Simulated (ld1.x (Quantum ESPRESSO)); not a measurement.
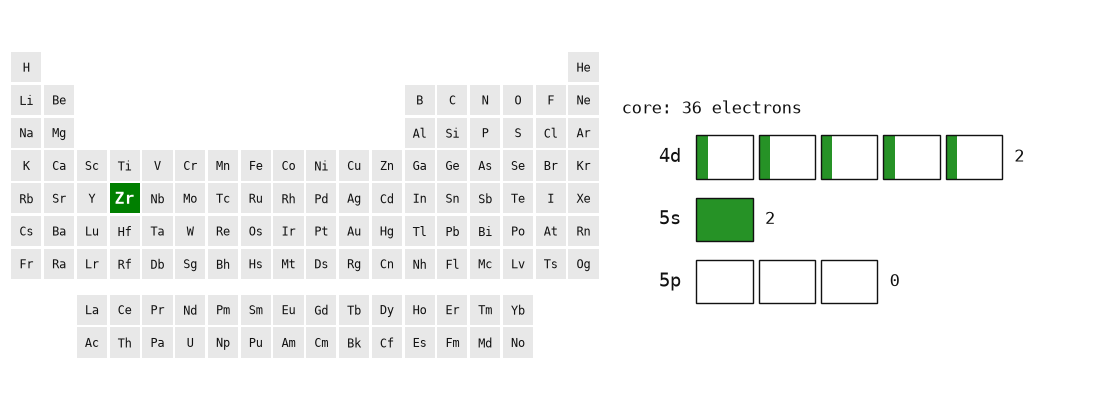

Left, the place of zirconium in the periodic table; right, the valence shells of the reference configuration: a box for each of the 2l + 1 orbitals, shaded by the share of the shell that is filled, with the electron count at the right.

Zr: pseudopotential generation (part 1 of 2)

Zirconium (Zr, Z = 40), core [Kr], reference valence 4d2 5s2 5p0, valence charge 4. Computed at this level: RRKJ potential, PBE, scalar-relativistic, made with ld1.x (Quantum ESPRESSO) 7.5.

### Input
```
 &input
   title='Zr', zed=40., rel=1, dft='PBE', iswitch=3,
   config='[Kr] 4d2 5s2 5p0',
   nld=3, rlderiv=3.85, eminld=-2.0, emaxld=5.0, deld=0.02
 /
 &inputp
   pseudotype=2, tm=.false., rho0=0.001, lloc=-1, rcloc=1.65,
   nlcc=.false.,
   file_pseudopw='Zr.UPF', file_wfcaegen='ae.wfc', file_wfcncgen='nc.wfc', file_beta='beta', file_chi='chi'
 /
3
5S  1  0   2.00   0.00  3.40  3.40  0.0
5P  2  1   0.00   0.00  3.55  3.55  0.0
4D  3  2   2.00   0.00  2.15  2.15  0.0
 &test
   configts(1)='4d2 5s2 5p0'
 /
```

### Input of the test run
```
 &input
   title='Zr', zed=40., rel=1, dft='PBE', iswitch=2,
   config='[Kr] 4d2 5s2 5p0'
 /
 &test
   file_pseudo='Zr.UPF', nconf=8,
   configts(1)='4d2 5s2 5p0',
   configts(2)='4d2 5s1 5p0',
   configts(3)='4d2 5s0 5p0',
   configts(4)='4d1 5s0 5p0',
   configts(5)='4d2 5s1.5 5p0',
   configts(6)='4d1 5s2 5p0',
   configts(7)='4d3 5s0 5p0',
   configts(8)='4d2 5s0 5p1'
 /
```

Command:
```bash
ld1.x < Zr.in > Zr.out
```

### Output
```
     Program LD1 v.7.5
     --------------------------- All-electron run ----------------------------

     Zr
     scalar relativistic calculation

     atomic number is 40.00
     dft =PBE   lsd =0 sic =0 latt =0  beta=0.20 tr2=1.0E-14
     Exchange-correlation= PBE
                           (   1   4   3   4   0   0   0)
     mesh =1225 r(mesh) = 100.59681 a.u. xmin = -7.00 dx = 0.01250
     1 Ry =  13.60569312 eV, c = 137.03599908

     n l     nl                  e(Ry)          e(Ha)          e(eV)
     1 0     1S 1( 2.00)     -1310.1237      -655.0619    -17825.1411
     2 0     2S 1( 2.00)      -181.5303       -90.7651     -2469.8452
     2 1     2P 1( 6.00)      -161.8775       -80.9388     -2202.4559
     3 0     3S 1( 2.00)       -29.7501       -14.8750      -404.7707
     3 1     3P 1( 6.00)       -23.3474       -11.6737      -317.6579
     4 0     4S 1( 2.00)        -4.0060        -2.0030       -54.5045
     4 1     4P 1( 6.00)        -2.3859        -1.1929       -32.4614
     3 2     3D 1(10.00)       -12.8408        -6.4204      -174.7080
     4 2     4D 1( 2.00)        -0.2645        -0.1323        -3.5989
     5 0     5S 1( 2.00)        -0.3263        -0.1631        -4.4392
     5 1     5P 1( 0.00)        -0.1080        -0.0540        -1.4693

     final scf error:  3.8E-15 reached in  25 iterations

     Etot =   -7197.066779 Ry,   -3598.533389 Ha,  -97921.081979 eV

     Ekin =    7400.180090 Ry,    3700.090045 Ha,  100684.579354 eV
     Encl =  -17329.433663 Ry,   -8664.716831 Ha, -235778.956413 eV
     Eh   =    2959.970718 Ry,    1479.985359 Ha,   40272.453242 eV
     Exc  =    -227.783923 Ry,    -113.891962 Ha,   -3099.158161 eV

     normalization and overlap integrals

     s(1S/1S) =  1.000000  <r> =   0.0371  <r2> =    0.0019  r(max) =   0.0241
     s(2S/2S) =  1.000000  <r> =   0.1626  <r2> =    0.0312  r(max) =   0.1368
     s(2P/2P) =  1.000000  <r> =   0.1417  <r2> =    0.0245  r(max) =   0.1093
     s(3S/3S) =  1.000000  <r> =   0.4585  <r2> =    0.2410  r(max) =   0.4060
     s(3P/3P) =  1.000000  <r> =   0.4621  <r2> =    0.2489  r(max) =   0.4010
     s(4S/4S) =  1.000000  <r> =   1.2129  <r2> =    1.6687  r(max) =   1.0764
     s(4P/4P) =  1.000000  <r> =   1.3687  <r2> =    2.1516  r(max) =   1.1748
     s(3D/3D) =  1.000000  <r> =   0.4525  <r2> =    0.2477  r(max) =   0.3495
     s(4D/4D) =  1.000000  <r> =   2.2977  <r2> =    6.6283  r(max) =   1.5859
     s(5S/5S) =  1.000000  <r> =   3.7281  <r2> =   15.8828  r(max) =   3.1538
     s(5P/5P) =  1.000000  <r> =   5.1644  <r2> =   31.0604  r(max) =   4.1521

     ------------------------ End of All-electron run ------------------------

     --------------------- Generating NC pseudopotential ---------------------

      Generating local potential from pseudized AE potential:
      Matching radius rcloc =   1.6500

      Local pseudo, rcloc= 1.667 Estimated cut-off energy=     8.96 Ry

      Wfc   5S  rcut= 3.442  Estimated cut-off energy=        3.87 Ry
      Using 4 Bessel functions for this wfc, rho(0) = 0.001
      This function has    0 nodes for 0 < r <    3.442

      Wfc   5P  rcut= 3.529  Estimated cut-off energy=       13.75 Ry
      This function has    0 nodes for 0 < r <    3.529

      Wfc   4D  rcut= 2.141  Estimated cut-off energy=       50.68 Ry
      This function has    0 nodes for 0 < r <    2.141

     ------------------- End of pseudopotential generation -------------------

     --------------------------- All-electron run ----------------------------

     Zr
     scalar relativistic calculation

     atomic number is 40.00
     dft =PBE   lsd =0 sic =0 latt =0  beta=0.20 tr2=1.0E-14
     Exchange-correlation= PBE
                           (   1   4   3   4   0   0   0)
     mesh =1225 r(mesh) = 100.59681 a.u. xmin = -7.00 dx = 0.01250
     1 Ry =  13.60569312 eV, c = 137.03599908

     n l     nl                  e(Ry)          e(Ha)          e(eV)
     1 0     1S 1( 2.00)     -1310.1237      -655.0619    -17825.1411
     2 0     2S 1( 2.00)      -181.5303       -90.7651     -2469.8452
     2 1     2P 1( 6.00)      -161.8775       -80.9388     -2202.4559
     3 0     3S 1( 2.00)       -29.7501       -14.8750      -404.7707
     3 1     3P 1( 6.00)       -23.3474       -11.6737      -317.6579
     4 0     4S 1( 2.00)        -4.0060        -2.0030       -54.5045
     4 1     4P 1( 6.00)        -2.3859        -1.1929       -32.4614
     3 2     3D 1(10.00)       -12.8408        -6.4204      -174.7080
     4 2     4D 1( 2.00)        -0.2645        -0.1323        -3.5989
     5 0     5S 1( 2.00)        -0.3263        -0.1631        -4.4392
     5 1     5P 1( 0.00)        -0.1080        -0.0540        -1.4693

     final scf error:  3.8E-15 reached in  25 iterations

     Etot =   -7197.066779 Ry,   -3598.533389 Ha,  -97921.081979 eV

     Ekin =    7400.180090 Ry,    3700.090045 Ha,  100684.579354 eV
     Encl =  -17329.433663 Ry,   -8664.716831 Ha, -235778.956413 eV
     Eh   =    2959.970718 Ry,    1479.985359 Ha,   40272.453242 eV
     Exc  =    -227.783923 Ry,    -113.891962 Ha,   -3099.158161 eV

     normalization and overlap integrals

     s(1S/1S) =  1.000000  <r> =   0.0371  <r2> =    0.0019  r(max) =   0.0241
     s(2S/2S) =  1.000000  <r> =   0.1626  <r2> =    0.0312  r(max) =   0.1368
     s(2P/2P) =  1.000000  <r> =   0.1417  <r2> =    0.0245  r(max) =   0.1093
     s(3S/3S) =  1.000000  <r> =   0.4585  <r2> =    0.2410  r(max) =   0.4060
     s(3P/3P) =  1.000000  <r> =   0.4621  <r2> =    0.2489  r(max) =   0.4010
     s(4S/4S) =  1.000000  <r> =   1.2129  <r2> =    1.6687  r(max) =   1.0764
     s(4P/4P) =  1.000000  <r> =   1.3687  <r2> =    2.1516  r(max) =   1.1748
     s(3D/3D) =  1.000000  <r> =   0.4525  <r2> =    0.2477  r(max) =   0.3495
     s(4D/4D) =  1.000000  <r> =   2.2977  <r2> =    6.6283  r(max) =   1.5859
     s(5S/5S) =  1.000000  <r> =   3.7281  <r2> =   15.8828  r(max) =   3.1538
     s(5P/5P) =  1.000000  <r> =   5.1644  <r2> =   31.0604  r(max) =   4.1521

     ------------------------ End of All-electron run ------------------------

     Computing logarithmic derivative in   3.82818
     Computing logarithmic derivative in   3.82818
     Computing the partial wave expansion
     R is outside the sphere for l=    0 j= 0.00
     R is outside the sphere for l=    1 j= 0.00
     R is outside the sphere for l=    2 j= 0.00

     ---------------------- Testing the pseudopotential ----------------------

     Zr
     scalar relativistic calculation

     atomic number is 40.00   valence charge is  4.00
     dft =PBE   lsd =0 sic =0 latt =0  beta=0.20 tr2=1.0E-14
     mesh =1225 r(mesh) = 100.59681 xmin = -7.00 dx = 0.01250

     n l     nl             e AE (Ry)        e PS (Ry)    De AE-PS (Ry)
     3 2     4D   1( 2.00)       -0.26451       -0.26451        0.00000
     1 0     5S   1( 2.00)       -0.32628       -0.32628        0.00000
     2 1     5P   1( 0.00)       -0.10799       -0.10799        0.00000

     eps = 2.7E-15  iter =  4

     Etot =   -7197.066779 Ry,   -3598.533389 Ha,  -97921.081979 eV
     Etotps =    -5.516594 Ry,      -2.758297 Ha,     -75.057091 eV

     Ekin =       5.699943 Ry,       2.849971 Ha,      77.551670 eV
     Encl =     -15.117715 Ry,      -7.558857 Ha,    -205.686989 eV
     Ehrt =       4.810498 Ry,       2.405249 Ha,      65.450163 eV
     Ecxc =      -1.622858 Ry,      -0.811429 Ha,     -22.080108 eV
     Epseu=       0.713538 Ry,       0.356769 Ha,       9.708173 eV

     ---------------------- End of pseudopotential test ----------------------
```

### Output of the test run (extracts)
```
     ---------------------- Testing the pseudopotential ----------------------

     Zr
     scalar relativistic calculation

     atomic number is 40.00   valence charge is  4.00
     dft =PBE   lsd =0 sic =0 latt =0  beta=0.20 tr2=1.0E-14
     mesh =1225 r(mesh) = 100.59681 xmin = -7.00 dx = 0.01250

     n l     nl             e AE (Ry)        e PS (Ry)    De AE-PS (Ry)
     3 2     4D   1( 2.00)       -0.26451       -0.26451        0.00000
     1 0     5S   1( 2.00)       -0.32628       -0.32628        0.00000
     2 1     5P   1( 0.00)       -0.10799       -0.10799        0.00000

     eps = 6.4E-15  iter = 34

     Etot =   -7197.066779 Ry,   -3598.533389 Ha,  -97921.081979 eV
     Etotps =    -5.516594 Ry,      -2.758297 Ha,     -75.057092 eV

     Ekin =       5.699943 Ry,       2.849971 Ha,      77.551670 eV
     Encl =     -15.117715 Ry,      -7.558857 Ha,    -205.686990 eV
     Ehrt =       4.810498 Ry,       2.405249 Ha,      65.450163 eV
     Ecxc =      -1.622858 Ry,      -0.811429 Ha,     -22.080108 eV
     Epseu=       0.713538 Ry,       0.356769 Ha,       9.708174 eV

     ---------------------- End of pseudopotential test ----------------------

     ---------------------- Testing the pseudopotential ----------------------

     Zr
     scalar relativistic calculation

     atomic number is 40.00   valence charge is  4.00
     dft =PBE   lsd =0 sic =0 latt =0  beta=0.20 tr2=1.0E-14
     mesh =1225 r(mesh) = 100.59681 xmin = -7.00 dx = 0.01250

     n l     nl             e AE (Ry)        e PS (Ry)    De AE-PS (Ry)
     3 2     4D   1( 2.00)       -0.73368       -0.73294       -0.00074
     1 0     5S   1( 1.00)       -0.73090       -0.72829       -0.00261
     2 1     5P   1( 0.00)       -0.46021       -0.56786        0.10764  !

     eps = 4.7E-15  iter = 19

     Etot =   -7196.542213 Ry,   -3598.271106 Ha,  -97913.944892 eV
     Etotps =    -4.992670 Ry,      -2.496335 Ha,     -67.928740 eV
     dEtot_ae =       0.524566 Ry
     dEtot_ps =       0.523924 Ry,   Delta E=       0.000642 Ry

     Ekin =       5.990898 Ry,       2.995449 Ha,      81.510317 eV
     Encl =     -13.373362 Ry,      -6.686681 Ha,    -181.953861 eV
     Ehrt =       3.176546 Ry,       1.588273 Ha,      43.219109 eV
     Ecxc =      -1.304329 Ry,      -0.652164 Ha,     -17.746298 eV
     Epseu=       0.517577 Ry,       0.258788 Ha,       7.041992 eV

     ---------------------- End of pseudopotential test ----------------------

     ---------------------- Testing the pseudopotential ----------------------

     Zr
     scalar relativistic calculation

     atomic number is 40.00   valence charge is  4.00
     dft =PBE   lsd =0 sic =0 latt =0  beta=0.20 tr2=1.0E-14
     mesh =1225 r(mesh) = 100.59681 xmin = -7.00 dx = 0.01250

     n l     nl             e AE (Ry)        e PS (Ry)    De AE-PS (Ry)
     3 2     4D   1( 2.00)       -1.27152       -1.26058       -0.01094  !
     1 0     5S   1( 0.00)       -1.17881       -1.15193       -0.02688  !
     2 1     5P   1( 0.00)       -0.85757       -0.85757        0.00000

     eps = 9.4E-16  iter = 11

     Etot =   -7195.591120 Ry,   -3597.795560 Ha,  -97901.004619 eV
     Etotps =    -4.053106 Ry,      -2.026553 Ha,     -55.145315 eV
     dEtot_ae =       1.475659 Ry
     dEtot_ps =       1.463489 Ry,   Delta E=       0.012170 Ry

     Ekin =       6.293974 Ry,       3.146987 Ha,      85.633878 eV
     Encl =     -11.317457 Ry,      -5.658729 Ha,    -153.981848 eV
     Ehrt =       1.814235 Ry,       0.907117 Ha,      24.683918 eV
     Ecxc =      -0.993972 Ry,      -0.496986 Ha,     -13.523683 eV
     Epseu=       0.150115 Ry,       0.075058 Ha,       2.042419 eV

     ---------------------- End of pseudopotential test ----------------------

     ---------------------- Testing the pseudopotential ----------------------

     Zr
     scalar relativistic calculation

     atomic number is 40.00   valence charge is  4.00
     dft =PBE   lsd =0 sic =0 latt =0  beta=0.20 tr2=1.0E-14
     mesh =1225 r(mesh) = 100.59681 xmin = -7.00 dx = 0.01250

     n l     nl             e AE (Ry)        e PS (Ry)    De AE-PS (Ry)
     3 2     4D   1( 1.00)       -2.07285       -2.03955       -0.03330  !
     1 0     5S   1( 0.00)       -1.78561       -1.78561        0.00000
     2 1     5P   1( 0.00)       -1.39421       -1.39421        0.00000

     eps = 8.8E-15  iter = 15

     Etot =   -7193.928092 Ry,   -3596.964046 Ha,  -97878.377969 eV
     Etotps =    -2.408402 Ry,      -1.204201 Ha,     -32.767981 eV
     dEtot_ae =       3.138687 Ry
     dEtot_ps =       3.108192 Ry,   Delta E=       0.030495 Ry

     Ekin =       3.597971 Ry,       1.798985 Ha,      48.952889 eV
     Encl =      -6.146350 Ry,      -3.073175 Ha,     -83.625346 eV
     Ehrt =       0.493180 Ry,       0.246590 Ha,       6.710060 eV
     Ecxc =      -0.445151 Ry,      -0.222576 Ha,      -6.056592 eV
     Epseu=       0.091947 Ry,       0.045974 Ha,       1.251008 eV

     ---------------------- End of pseudopotential test ----------------------

     ---------------------- Testing the pseudopotential ----------------------

     Zr
     scalar relativistic calculation

     atomic number is 40.00   valence charge is  4.00
     dft =PBE   lsd =0 sic =0 latt =0  beta=0.20 tr2=1.0E-14
     mesh =1225 r(mesh) = 100.59681 xmin = -7.00 dx = 0.01250

     n l     nl             e AE (Ry)        e PS (Ry)    De AE-PS (Ry)
     3 2     4D   1( 2.00)       -0.48960       -0.48951       -0.00009
     1 0     5S   1( 1.50)       -0.52268       -0.52224       -0.00044
     2 1     5P   1( 0.00)       -0.27730       -0.31116        0.03386  !

     eps = 2.1E-15  iter = 19

     Etot =   -7196.855127 Ry,   -3598.427563 Ha,  -97918.202302 eV
     Etotps =    -5.304985 Ry,      -2.652492 Ha,     -72.177993 eV
     dEtot_ae =       0.211652 Ry
     dEtot_ps =       0.211610 Ry,   Delta E=       0.000042 Ry

     Ekin =       5.847490 Ry,       2.923745 Ha,      79.559150 eV
     Encl =     -14.289151 Ry,      -7.144575 Ha,    -194.413797 eV
     Ehrt =       3.970458 Ry,       1.985229 Ha,      54.020826 eV
     Ecxc =      -1.466413 Ry,      -0.733207 Ha,     -19.951567 eV
     Epseu=       0.632632 Ry,       0.316316 Ha,       8.607395 eV

     ---------------------- End of pseudopotential test ----------------------
```

(Continued in part 2.) Outcome of the run: generated, with a ghost state.

Timing: the calculation behind this took 5 s of wall time on one thread (processor not recorded).
